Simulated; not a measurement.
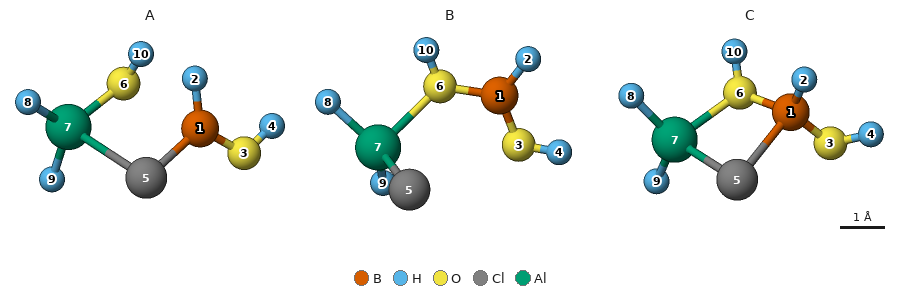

3 geometries from one relaxation of AlBH5O2Cl, in shuffled order. Style: ball-and-stick. Shown from a free direction.

The run was meant to prepare an end point of a later path (reaction) calculation, from a guessed geometry; whether the relaxed structure still is that end point isn't judged here.

These are results of an electronic-structure code, RKS r2SCAN-D4/def2-SVP, not measurements. (no spin polarisation; force threshold 0.03 eV/Å; at most 50 steps)

Put them in the order of the run, from the start to the converged end.

Answer. A, C, B. They are steps 0, 11, 30, at +1.487 eV, +0.418 eV relative to the last. The energy falls by 1.487 eV in 26 accepted moves (30 points after the start). Largest force component: 1.1 eV/Å at the start, 0.023 eV/Å at the end. The line search rejected the trial steps at points 2, 7, 14, 19 of the run, counted from 0. The largest move after the best rigid fit is that of Cl5, 1.01 Å. Largest moves by element: Cl 1.01 Å, B 0.99 Å, H 0.96 Å, O 0.91 Å, Al 0.60 Å. Among the contacts that change: B1–Cl5 1.818 → 3.494 Å, B1–O6 2.599 → 1.403 Å, Cl5–Al7 2.689 → 2.156 Å, O6–Al7 1.748 → 2.021 Å. New bonds form, among them: B1–O6 (2.60 → 1.40 Å). Bonds break, among them: B1–Cl5 (1.82 → 3.49 Å). Bond angles that change, for instance: O6–Al7–H8 119.1° → 93.7°, Cl5–Al7–H8 97.3° → 114.3°, Cl5–Al7–H9 100.2° → 116.2°.

Timing: the r2SCAN-D4/def2-SVP relaxation behind this (10 atoms in its input) took 69 s of wall time on 4 threads of Arm Neoverse V2, with a peak memory of 0.18 GiB. Command: `dft run input.yaml --threads 4 --pin off --max-ram 5120MiB --backend cpu --events-out ev --progress --plain --runs-dir out`. The host was shared, and the program was a development build.
